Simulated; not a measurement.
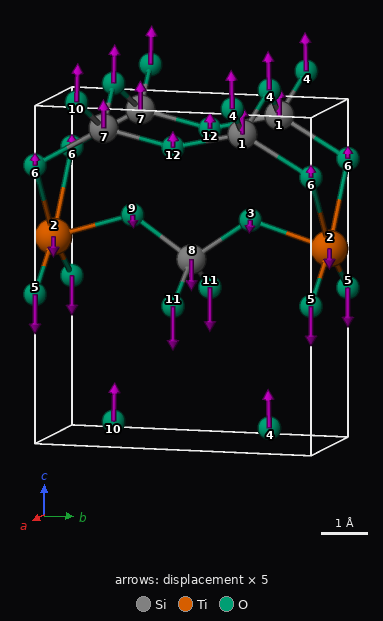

A relaxation of a crystal of TiSi3O8 (built on the tetragonal host type). The starting structure is drawn; purple arrows show the displacements (the part carried along by the change of the cell is left out), 5 times their true length.

The picture is a ball-and-stick view of the cell of the calculation, seen slightly off an axis.

These are results of an electronic-structure code, DFT, r2SCAN, plane waves, PAW, not measurements. Settings: plane-wave cutoff 500 eV; k-point mesh 8 × 4 × 4; occupations fermi dirac; smearing width 0.02 eV; no spin polarisation; cell and atoms relaxed; force threshold 0.005 eV/Å.

Question: Atoms of which element are displaced furthest, and by how much?

Answer: Oxygen: up to 0.20 Å, against 0.14 Å for silicon.

Question: Describe the change and its energy.

Answer: The atom that moves furthest relative to the cell is O11 (0.20 Å along −c). Largest moves by element: O 0.20 Å, Si 0.14 Å, Ti 0.10 Å. The drawn cell changes as follows: a 2.896 → 2.886 Å (−0.4 %), b 6.339 → 6.262 Å (−1.2 %), c 7.535 → 6.870 Å (−8.8 %); the volume changes by −10.3 %. Near-neighbour distances that change, for instance: Ti2–O3 1.899 → 1.878 Å, O6–Si7 1.811 → 1.791 Å, O3–Si8 1.644 → 1.625 Å, Si1–O4 1.658 → 1.642 Å. The space group stays Pmm2 (No. 25). The energy falls by 11.5 meV per atom in 10 accepted moves (13 points after the start). The largest force component goes from 0.5 to 0.0015 eV/Å. Pressure: −5.70 GPa at the start and 0.00 GPa at the end. The line search rejected the trial step at point 4 of the run, counted from 0. The SCF was repeated twice at an unchanged geometry on a basis and grid sized afresh for the cell, which shifted the energy by 0.8 meV per atom at most. Cost: 27 s on 1 × NVIDIA H100 80GB HBM3 with 2 threads of AMD EPYC 7R13 Processor (Zen 3), on a shared host, peak memory 1.3 GiB.

Limits of the set-up: without a dispersion correction the spacing of layers or molecules that only dispersion holds together is unreliable.
